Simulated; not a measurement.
Input file:

```
crystal:
  periodic: [false, false, false]
  atoms:
    - {symbol: C, position_ang: [-0.094377, -1.214546, 0.907497]}
    - {symbol: F, position_ang: [-0.926629, 0.560845, -1.843224]}
    - {symbol: F, position_ang: [1.205171, 2.037792, -1.719087]}
    - {symbol: F, position_ang: [-0.553085, 2.040561, 0.192697]}
    - {symbol: S, position_ang: [1.306285, -0.410156, 0.045561]}
    - {symbol: Si, position_ang: [0.216874, 1.116965, -0.867309]}
    - {symbol: H, position_ang: [0.334542, -2.063816, 1.454203]}
    - {symbol: H, position_ang: [-0.836751, -1.587284, 0.189686]}
    - {symbol: H, position_ang: [-0.563629, -0.526563, 1.622875]}
basis:
  gaussian: {orbitals: def2-SVPD}
hamiltonian: {xc: {name: PBE0}}
output: {forces: true, orbitals: {seedname: orbitals}}
```

Run with:

```sh
dft run input.yaml --threads 2 --pin off --max-ram 5220MiB --events-out events.jsonl --progress --plain --runs-dir runs
```

Geometry: PBE0-D4/def2-SVP.

The calculation used an electronic-structure code, isolated molecule in a Gaussian basis; Kohn-Sham density functional theory, functional PBE0.

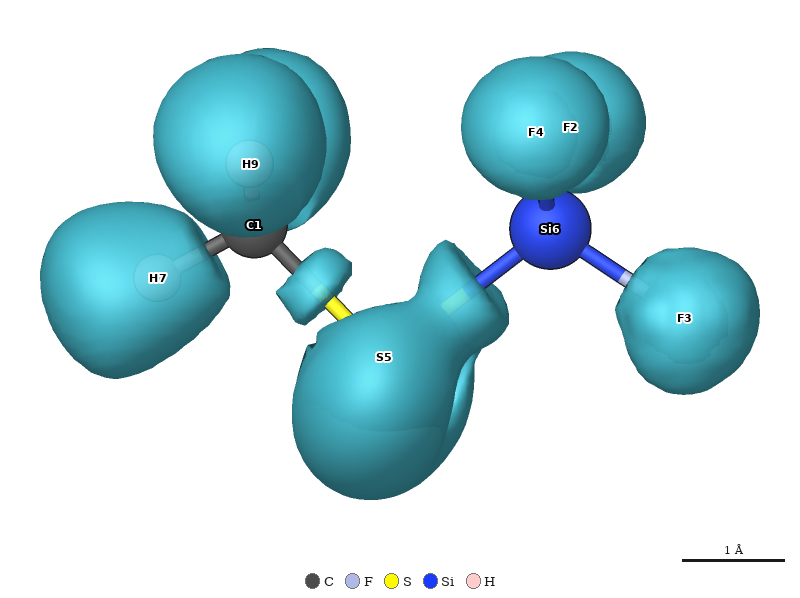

CH3F3SSi (SMILES CS[Si](F)(F)F). Isosurface of the electron localisation function at 0.8 (cyan), seen at an oblique angle. Core shells and regions of very low density are left out.

> What do the ELF domains correspond to?

The ELF exceeds this value in one region between bonded C–S atoms (shared pairs), three regions around hydrogen nuclei, one region on S in which the atom's valence shell and bonds are merged and three regions wrapped around F (its lone pairs, merged into a ring or cap).

Values along some short contacts:
Si–F (1.60 Å): the ELF peaks at about 0.85 in the valence shell of F, 0.6 Å from its nucleus, and is about 0.50 at the midpoint. C–S (1.83 Å): the ELF peaks at about 0.90 between the atoms: a covalent bond.

Cost: the run behind this (9 atoms in its input) took 5.1 s (wall time) on 2 threads of Arm Neoverse V2. The host was shared with other jobs. The program was a development build.
